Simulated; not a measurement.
# RbF (001) on SrMoO3(001): work function and capacitance, part 3 of 5

Wanted: Δφ, ε and EOT of RbF (001) on SrMoO3(001).

Plane-wave DFT, PBE, built-in PAW.

So far, work function, upper face (eV): step 2 (the bare metal) 3.00; step 3 (17 atoms, units 1) 1.24.

### Step 6. Film on the metal, relaxed, 19 atoms, units 2

System of this step: 2 units of RbF (001) on SrMoO3(001). The cell holds 19 atoms: 3 Sr, 9 O, 3 Mo, 2 Rb and 2 F. Its edges and angles: a = 3.995 Å, b = 3.995 Å, c = 32.915 Å, α = 90.0°, β = 90.0°, γ = 90.0°. Regions: metal, 15 atoms (3 Sr, 9 O and 3 Mo); film, 4 atoms (2 Rb and 2 F). Vacuum lies along c.

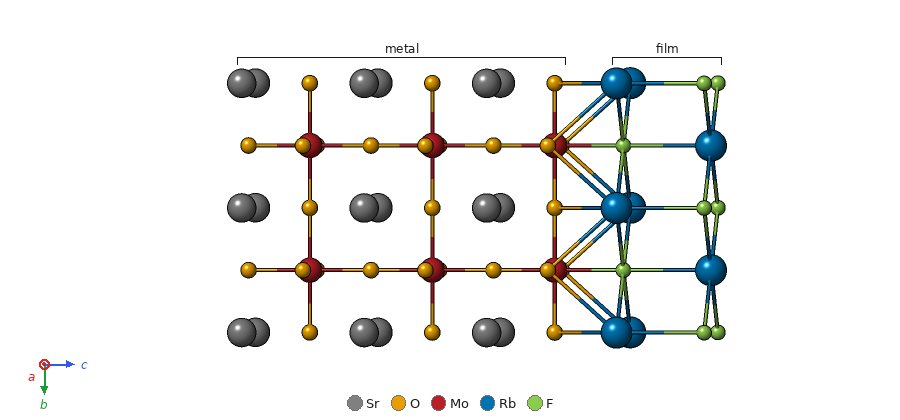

The cell of this step (strontium grey, oxygen orange, molybdenum red, rubidium blue, fluorine green). 1×2×1 cells are drawn. Some periodic images of atoms are drawn too.

The next thickness, treated alike, to see whether the work function has settled and what the added layers screen.

The input, input.yaml:

```yaml
crystal:
  lattice:
    - [3.99515331, 0.0, 0.0]
    - [0.0, 3.99515331, 0.0]
    - [0.0, 0.0, 32.9154785553]
  atoms:
    - { symbol: Sr, position: [0.0, 0.0, 0.2734275908] }
    - { symbol: O, position: [0.5, 0.5, 0.2734275908] }
    - { symbol: Mo, position: [0.5, 0.5, 0.3334296262] }
    - { symbol: O, position: [0.0, 0.5, 0.3334296262] }
    - { symbol: O, position: [0.5, 0.0, 0.3334296262] }
    - { symbol: Sr, position: [0.0, 0.0, 0.3934316617] }
    - { symbol: O, position: [0.5, 0.5, 0.3934316617] }
    - { symbol: Mo, position: [0.5, 0.5, 0.4534336971] }
    - { symbol: O, position: [0.0, 0.5, 0.4534336971] }
    - { symbol: O, position: [0.5, 0.0, 0.4534336971] }
    - { symbol: Sr, position: [0.0, 0.0, 0.5134357325] }
    - { symbol: O, position: [0.5, 0.5, 0.5134357325] }
    - { symbol: Mo, position: [0.5, 0.5, 0.573437768] }
    - { symbol: O, position: [0.0, 0.5, 0.573437768] }
    - { symbol: O, position: [0.5, 0.0, 0.573437768] }
    - { symbol: Rb, position: [0.0, 0.0, 0.6407465266] }
    - { symbol: F, position: [0.5, 0.5, 0.6407465266] }
    - { symbol: Rb, position: [0.5, 0.5, 0.7265724092] }
    - { symbol: F, position: [0.0, 0.0, 0.7265724092] }
kpoints:
  mp_grid: { grid: [8, 8, 1] }
hamiltonian:
  xc: pbe
scf:
  occupations: { method: fermi_dirac, width: 0.1 }
  convergence: { dr2_threshold: 1.0e-09 }
efield:
  axis: 3
  dipole_correction: true
  ramp_position: 0.97
  ramp_width: 0.06
relax:
  f_tol: 0.01
  max_steps: 90
  constraints: [{ sites: [0, 1, 2, 3, 4, 5, 6] }]
output:
  dos: { projected: true, e_range: [-8, 6] }
  bader: true
  write_potential: true
  write_density: true
  volumetric_format: npy
  elf: true
```

Started as:

```
$ dft run input.yaml --threads 4 --pin off --max-ram 12288MiB --backend cpu --events-out ev --progress --plain --runs-dir out
```

Numbers of over 12 decimals in the logs are rounded to 6 here.

What it wrote:

```text
[...]
Crystal: 19 atoms, lattice volume = 525.372 Å³
Basis set: ecut = 420 eV, 10279 PW (Γ), exchange–correlation on 54×54×450 points (8 copies of the dense FFT grid, shifted against one another)
Bands: 98, of which v1, the nominal top of the filled ones, is band 79 counted from 1 (78 counted from 0)
Symmetry: 8 space group operations
[...]
k-points: 15 of 64
[...]
SCF iter   1: F=—  HF=-38776.241076 eV  |F-HF|=—  |Δ(HF+E_count)|=         —  Δρ=5.96e-3  dr2=2.46e0  ethr=1.77e-3  p=-0.019 e·Å  D=-6.66e-3 V/Å  ΔV_dip=0.22 eV  dr2_dipole=7.15e-1  V_vac-E_F(+/−)=2.30/2.08 eV  ⟨swp⟩=11.9  Hψ=8246  notcnv=0  defer=21
[...]
SCF iter  19: F=-38776.191521 eV  HF=-38776.191521 eV  |F-HF|=2.18e-10  |Δ(HF+E_count)|=  3.27e-10  Δρ=2.26e-7  dr2=3.16e-10  ethr=1.00e-12  p=0.084 e·Å  D=2.88e-2 V/Å  ΔV_dip=-0.95 eV  dr2_dipole=1.07e-10  V_vac-E_F(+/−)=1.15/2.10 eV  ⟨swp⟩=14.8  Hψ=11008  notcnv=0
[...]
SCF 1 converged in 19 iterations: F = -38776.191521 eV  dr2 = 3.16e-10
[...]
relax step   1: F+E_penalty+E_count = -38776.19152068 eV  Δ(F+E_penalty+E_count) = +0.000e0 eV  max|allowed force component| = 3.927e-1 eV/Å  Δτ_max = 0.0000 Å  (19 SCF iters, accepted)
[...]
SCF iter  13: F=-38776.191500 eV  HF=-38776.191500 eV  |F-HF|=5.31e-10  |Δ(HF+E_count)|=   2.41e-9  Δρ=1.10e-7  dr2=1.31e-10  ethr=1.00e-12  p=0.077 e·Å  D=2.67e-2 V/Å  ΔV_dip=-0.88 eV  dr2_dipole=4.90e-11  V_vac-E_F(+/−)=1.22/2.10 eV  ⟨swp⟩=14.3  Hψ=9782  notcnv=0
[...]
SCF 2 converged in 13 iterations: F = -38776.191500 eV  dr2 = 1.31e-10
[...]
relax step   2: F+E_penalty+E_count = -38776.19150048 eV  Δ(F+E_penalty+E_count) = +2.020e-5 eV  max|allowed force component| = 3.763e-1 eV/Å  Δτ_max = 0.1944 Å  (13 SCF iters, rejected (line search))
SCF iter   1: F=—  HF=-38776.224695 eV  |F-HF|=—  |Δ(HF+E_count)|=         —  Δρ=3.77e-3  dr2=8.07e-1  ethr=2.88e-3  p=0.077 e·Å  D=2.67e-2 V/Å  ΔV_dip=-0.88 eV  dr2_dipole=2.93e-1  V_vac-E_F(+/−)=1.18/2.06 eV  ⟨swp⟩=4.1  Hψ=2832  notcnv=0  defer=46
[...]
SCF iter  12: F=-38776.220971 eV  HF=-38776.220971 eV  |F-HF|=2.33e-10  |Δ(HF+E_count)|=   8.76e-9  Δρ=1.63e-7  dr2=2.85e-10  ethr=1.00e-12  p=0.081 e·Å  D=2.79e-2 V/Å  ΔV_dip=-0.92 eV  dr2_dipole=1.12e-12  V_vac-E_F(+/−)=1.18/2.10 eV  ⟨swp⟩=14.1  Hψ=9929  notcnv=0
[...]
SCF 3 converged in 12 iterations: F = -38776.220971 eV  dr2 = 2.85e-10
relax step   3: F+E_penalty+E_count = -38776.22097062 eV  Δ(F+E_penalty+E_count) = -2.945e-2 eV  max|allowed force component| = 8.204e-2 eV/Å  Δτ_max = 0.0935 Å  (12 SCF iters, accepted)
[...]
relax step   4: F+E_penalty+E_count = -38776.22308021 eV  Δ(F+E_penalty+E_count) = -2.110e-3 eV  max|allowed force component| = 2.878e-2 eV/Å  Δτ_max = 0.0555 Å  (11 SCF iters, accepted)
[...]
relax step   5: F+E_penalty+E_count = -38776.22339235 eV  Δ(F+E_penalty+E_count) = -3.121e-4 eV  max|allowed force component| = 2.462e-2 eV/Å  Δτ_max = 0.0210 Å  (10 SCF iters, accepted)
SCF iter   1: F=—  HF=-38776.221858 eV  |F-HF|=—  |Δ(HF+E_count)|=         —  Δρ=8.00e-5  dr2=6.77e-5  ethr=2.57e-7  p=0.076 e·Å  D=2.62e-2 V/Å  ΔV_dip=-0.86 eV  dr2_dipole=7.46e-6  V_vac-E_F(+/−)=1.24/2.10 eV  ⟨swp⟩=2.1  Hψ=2797  notcnv=0  defer=3
[...]
SCF iter   9: F=-38776.223418 eV  HF=-38776.223418 eV  |F-HF|=8.73e-11  |Δ(HF+E_count)|=  9.46e-11  Δρ=1.58e-7  dr2=3.99e-10  ethr=1.00e-12  p=0.076 e·Å  D=2.62e-2 V/Å  ΔV_dip=-0.86 eV  dr2_dipole=6.06e-13  V_vac-E_F(+/−)=1.24/2.10 eV  ⟨swp⟩=9.8  Hψ=8437  notcnv=0
[...]
SCF 6 converged in 9 iterations: F = -38776.223418 eV  dr2 = 3.99e-10
relax step   6: F+E_penalty+E_count = -38776.22341796 eV  Δ(F+E_penalty+E_count) = -2.561e-5 eV  max|allowed force component| = 3.768e-3 eV/Å  Δτ_max = 0.0022 Å  (9 SCF iters, accepted)
[...]
SCF converged after 9 iterations
Free energy (F): -38776.223418 eV
[...]
Internal energy: -38776.039839 eV  (E = F + TS)
E sigma→0 (E₀):  -38776.131628 eV
Entropy (-TS):   -0.183579 eV (-9.662 meV/atom)
Fermi energy:    5.376469 eV
Dipole field:    D = 0.026232 V/Å  (p = 0.076161 e·Å, saw-weighted, corrected)
Work function:   Φ+ = 1.2375 eV   Φ− = 2.1014 eV
[...]
--- Forces (eV/Å), atoms counted from 1 ---
  atom   1  Sr    -0.00000000     0.00000000     0.79351120
  atom   2  O     -0.00000000     0.00000000    -1.02993758
  atom   3  Mo     0.00000000     0.00000000    -0.22691755
  atom   4  O      0.00000000     0.00000000    -0.06474418
  atom   5  O      0.00000000     0.00000000    -0.06474418
  atom   6  Sr     0.00000000     0.00000000     0.14670109
  atom   7  O      0.00000000     0.00000000     0.44486809
  atom   8  Mo     0.00000000     0.00000000    -0.00181261
  atom   9  O      0.00000000     0.00000000     0.00115690
  atom  10  O      0.00000000     0.00000000     0.00115690
  atom  11  Sr    -0.00000000     0.00000000     0.00148002
  atom  12  O      0.00000000     0.00000000     0.00011553
  atom  13  Mo    -0.00000000     0.00000000     0.00327784
  atom  14  O     -0.00000000     0.00000000    -0.00376804
  atom  15  O      0.00000000     0.00000000    -0.00376804
  atom  16  Rb     0.00000000     0.00000000     0.00117446
  atom  17  F     -0.00000000     0.00000000     0.00195647
  atom  18  Rb    -0.00000000     0.00000000    -0.00013492
  atom  19  F     -0.00000000     0.00000000     0.00034335
  max |Σ_I F_I| component: 8.52e-5 eV/Å
--- Band table (eV; the first three rows and the last of 15) ---
  k-point 0: bands = [... 75 lower, 1.7034, 3.4972, 3.6132, 3.8345, 3.9299, 3.9299, 4.9386, 4.9386, ... 15 higher]
  k-point 1: bands = [... 75 lower, 1.7304, 3.9119, 3.9876, 4.0614, 4.2582, 4.2881, 4.9523, 5.0386, ... 15 higher]
  k-point 2: bands = [... 75 lower, 1.8410, 3.9841, 4.8721, 4.8970, 5.0254, 5.0402, 5.1782, 5.4633, ... 15 higher]
  k-point 14: bands = [... 75 lower, 2.3957, 6.2231, 6.2231, 6.5675, 6.5675, 6.8583, 6.9466, 6.9466, ... 15 higher]
--- Relaxed structure (6 steps of the walk, 5 accepted, 0 SCFs on fresh bases) ---
  F+E_penalty+E_count = -38776.22341796 eV   max|allowed force component| = 3.768e-3 eV/Å
  atoms:
    - { symbol: Sr, position: [0.0, 0.0, 0.2734275908] }
    - { symbol: O, position: [0.5, 0.5, 0.2734275908] }
    - { symbol: Mo, position: [0.5, 0.5, 0.333430] }
    - { symbol: O, position: [0.0, 0.5, 0.333430] }
    - { symbol: O, position: [0.5, 0.0, 0.333430] }
    - { symbol: Sr, position: [0.0, 0.0, 0.3934316617] }
    - { symbol: O, position: [0.5, 0.5, 0.3934316617] }
    - { symbol: Mo, position: [0.5, 0.5, 0.453320] }
    - { symbol: O, position: [0, 0.5, 0.453207] }
    - { symbol: O, position: [0.5, 0.0, 0.453207] }
    - { symbol: Sr, position: [0, 0.0, 0.516628] }
    - { symbol: O, position: [0.5, 0.5, 0.513624] }
    - { symbol: Mo, position: [0.5, 0.5, 0.573480] }
    - { symbol: O, position: [0, 0.5, 0.573872] }
    - { symbol: O, position: [0.5, 0.0, 0.573872] }
    - { symbol: Rb, position: [0, 0.0, 0.641875] }
    - { symbol: F, position: [0.5, 0.5, 0.640657] }
    - { symbol: Rb, position: [0.5, 0.5, 0.731600] }
    - { symbol: F, position: [0, 0.0, 0.729194] }
--- Bader charges: 19 sites ---
  site symbol  charge [e]  shift [e]
     0     Sr      1.5407     0.0000
     1      O     -1.3856     0.0007
     2     Mo      2.1761     0.0031
     3      O     -1.2543     0.0009
     4      O     -1.2543     0.0009
     5     Sr      1.5978     0.0000
     6      O     -1.2326     0.0012
     7     Mo      2.1717     0.0030
     8      O     -1.2429     0.0009
     9      O     -1.2428     0.0009
    10     Sr      1.6018     0.0000
    11      O     -1.2231     0.0012
    12     Mo      2.1164     0.0025
    13      O     -1.1990     0.0010
    14      O     -1.1990     0.0010
    15     Rb      0.8569     0.0000
    16      F     -0.8145     0.0001
    17     Rb      0.8702     0.0000
    18      F     -0.8835     0.0000
  estimated error of the sums over rays = 7.3e-4 e
```

It took 3.7 min on 4 threads of Arm Neoverse V1, shared host; peak memory 1.8 GiB.

Relaxation path:

| step | energy less that of the first step (eV) | largest force component (eV/Å) |
| --- | --- | --- |
| 1 | 0.0000 | 0.3927 |
| 2 | 0.0000 | 0.3763 |
| 3 | -0.0295 | 0.0820 |
| 4 | -0.0316 | 0.0288 |
| 5 | -0.0319 | 0.0246 |
| 6 | -0.0319 | 0.0038 |

Relaxation step 2 was tried and not accepted.

Forces are held to the 8 operations that the run works with; a distortion that breaks them can't arise in this run.

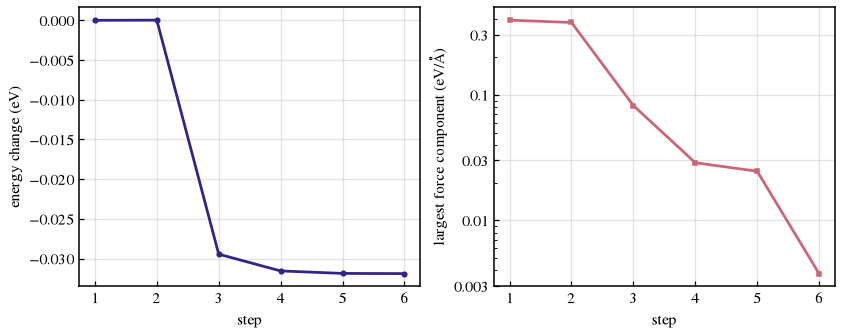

Energy and largest force along the relaxation.

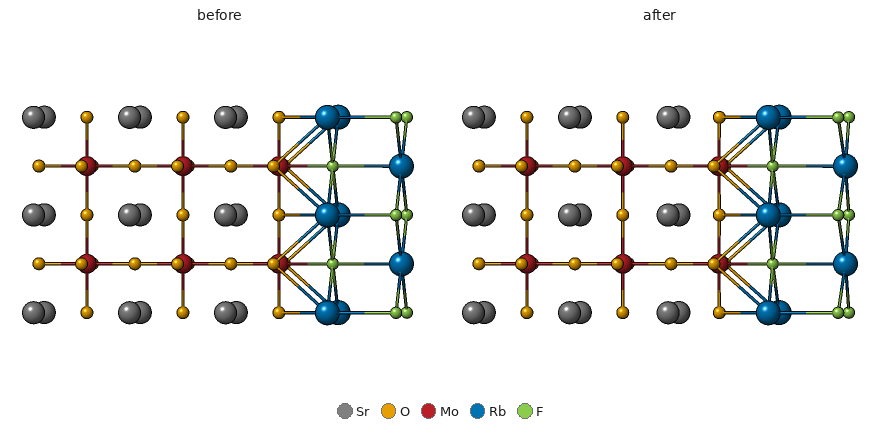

Before and after, at one scale.

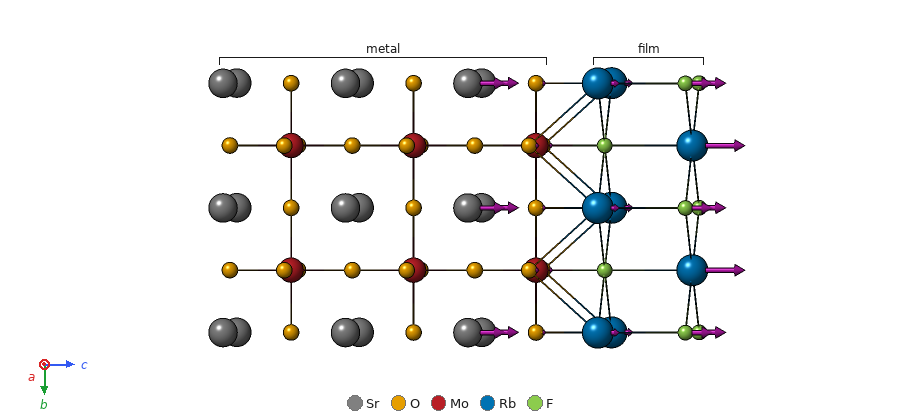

Displacements in the relaxation, exaggerated; the longest in the cell stands for 0.17 Å. 1×2×1 cells are drawn. Some periodic images of atoms are drawn too.

The atoms that moved most (Å):

| atom | dx | dy | dz | length |
| --- | --- | --- | --- | --- |
| Rb18 | 0.000 | 0.000 | 0.166 | 0.166 |
| Sr11 | 0.000 | 0.000 | 0.105 | 0.105 |
| F19 | 0.000 | 0.000 | 0.086 | 0.086 |
| Rb16 | 0.000 | 0.000 | 0.037 | 0.037 |
| O15 | 0.000 | 0.000 | 0.014 | 0.014 |
| O14 | 0.000 | 0.000 | 0.014 | 0.014 |
| O10 | 0.000 | 0.000 | -0.007 | 0.007 |
| O9 | 0.000 | 0.000 | -0.007 | 0.007 |

The relaxed structure:

```cif
data_structure
_symmetry_space_group_name_H-M 'P 1'
_symmetry_Int_Tables_number 1
_cell_length_a 3.9952
_cell_length_b 3.9952
_cell_length_c 32.9155
_cell_angle_alpha 90.000
_cell_angle_beta 90.000
_cell_angle_gamma 90.000
_cell_volume 525.37
loop_
_atom_site_label
_atom_site_type_symbol
_atom_site_fract_x
_atom_site_fract_y
_atom_site_fract_z
_atom_site_occupancy
Sr1 Sr 0.00000 0.00000 0.27343 1
O2 O 0.50000 0.50000 0.27343 1
Mo3 Mo 0.50000 0.50000 0.33343 1
O4 O 0.00000 0.50000 0.33343 1
O5 O 0.50000 0.00000 0.33343 1
Sr6 Sr 0.00000 0.00000 0.39343 1
O7 O 0.50000 0.50000 0.39343 1
Mo8 Mo 0.50000 0.50000 0.45332 1
O9 O 0.00000 0.50000 0.45321 1
O10 O 0.50000 0.00000 0.45321 1
Sr11 Sr 0.00000 0.00000 0.51663 1
O12 O 0.50000 0.50000 0.51362 1
Mo13 Mo 0.50000 0.50000 0.57348 1
O14 O 0.00000 0.50000 0.57387 1
O15 O 0.50000 0.00000 0.57387 1
Rb16 Rb 0.00000 0.00000 0.64187 1
F17 F 0.50000 0.50000 0.64066 1
Rb18 Rb 0.50000 0.50000 0.73160 1
F19 F 0.00000 0.00000 0.72919 1
```

Numbers from this step:

```yaml
energy_at_zero_smearing: -38776.1316 eV
work_function_upper_face: 1.237 eV
work_function_lower_face: 2.101 eV
dipole_along_the_normal: 0.07616 e·Å
step_between_the_vacuum_levels: -0.8639 eV
```

The density of states has structure finer than the step of the table below, so its rows give means over 0.5 eV, whole bins alone (the curve runs from -8 to 2 eV). Peaks (eV: height): -7.89: 44.2, -6.88: 20.1, -6.25: 27.7, -4.95: 31.2, -4.53: 28.8, -4.46: 26.1, -4.21: 22.1.

Density of states against energy, zero at the Fermi level; means over each step:

| energy (eV) | density of states (states/eV a cell) |
| --- | --- |
| -7.5 | 7.94 |
| -7.0 | 12.1 |
| -6.5 | 15.3 |
| -6.0 | 16.9 |
| -5.5 | 11.4 |
| -5.0 | 18.8 |
| -4.5 | 16.9 |
| -4.0 | 13.7 |
| -3.5 | 9.86 |
| -3.0 | 0.455 |
| -2.5 | 0 |
| -2.0 | 0.0139 |
| -1.5 | 1.32 |
| -1.0 | 2.94 |
| -0.5 | 4.32 |
| 0.0 | 6.08 |
| 0.5 | 12.2 |
| 1.0 | 10.1 |
| 1.5 | 5.46 |

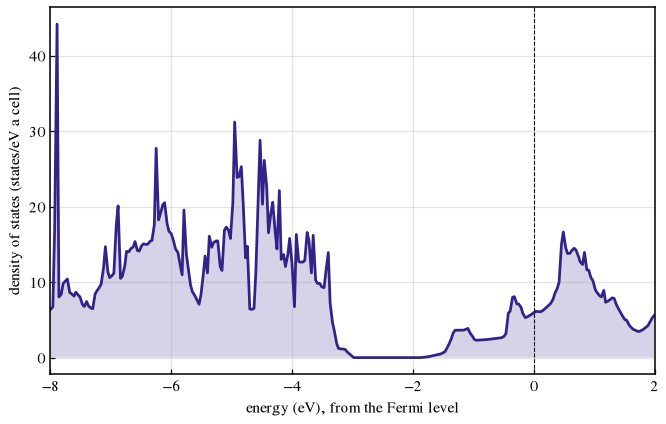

Density of states against energy.

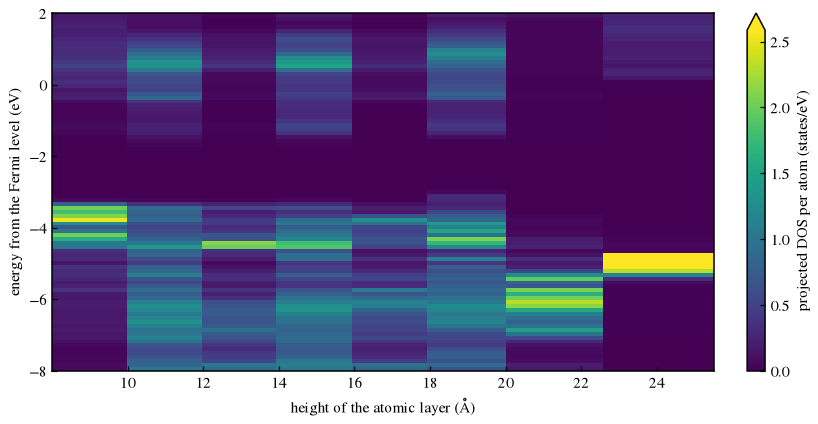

Projected DOS per atom over height of the atomic layer and energy from the Fermi level. Layers: SrO MoO2 SrO MoO2 SrO MoO2 RbF RbF from below.

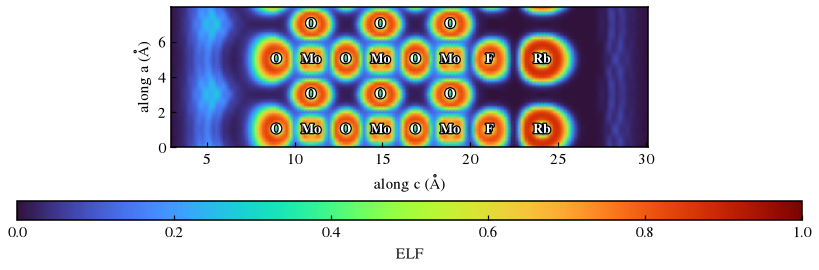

ELF in the ca plane at fractional y = 0.500, with atoms of O and Mo and F and Rb within 0.2 Å of it. It is the smooth field of the valence electrons, not physical close to the nuclei. The map starts off the cell's origin, so that atoms lie inside it. The far vacuum is left out of the map.

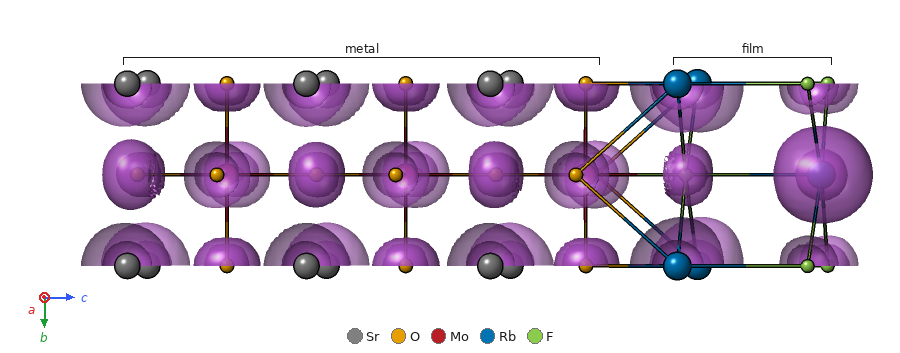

Surface of ELF = 0.8.

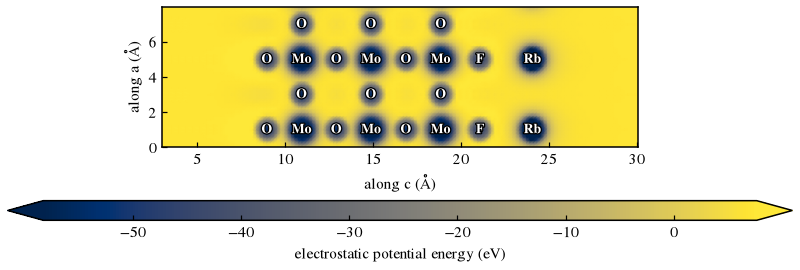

Electrostatic potential energy in the ca plane at fractional y = 0.500, with atoms of O and Mo and F and Rb within 0.2 Å of it. With pseudopotentials it is smooth inside the atoms' cores, unlike the true potential. The map starts off the cell's origin, so that atoms lie inside it. The far vacuum is left out of the map.

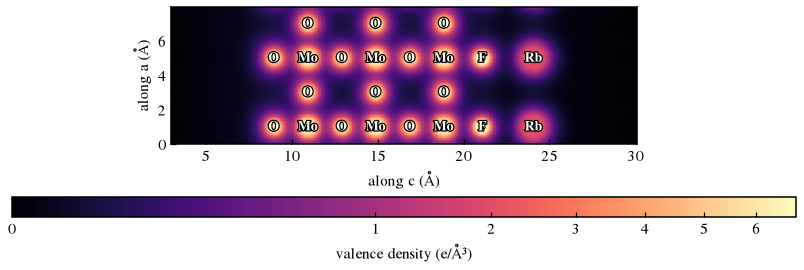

Valence density in the ca plane at fractional y = 0.500, with atoms of O and Mo and F and Rb within 0.2 Å of it. It is the smooth field of the valence electrons, not physical close to the nuclei. The map starts off the cell's origin, so that atoms lie inside it. The colour scale is stretched toward low values. The far vacuum is left out of the map.

The relaxation took 6 steps and lowered the energy by 0.032 eV; the largest force on the free atoms ends at 0.0038 eV/Å.

The work function is now 1.24 eV, -1.76 eV from the bare metal.

(Continued in part 4 of 5.)

[Logs are printed without paths, hosts, clocks, repeated set-up lines and the standing remarks that a program may print on its own settings, such as how far it seeks lower states.]

[Hosts, paths, dates, database ids (printed as entryN), source tags and the programs' standing remarks are cut or masked in the printed files.]

[Maps of the electrostatic potential energy from the program leave out the sawtooth potential of an applied field or a dipole correction, so their vacuum need not be flat; planar profiles and work functions include it.]
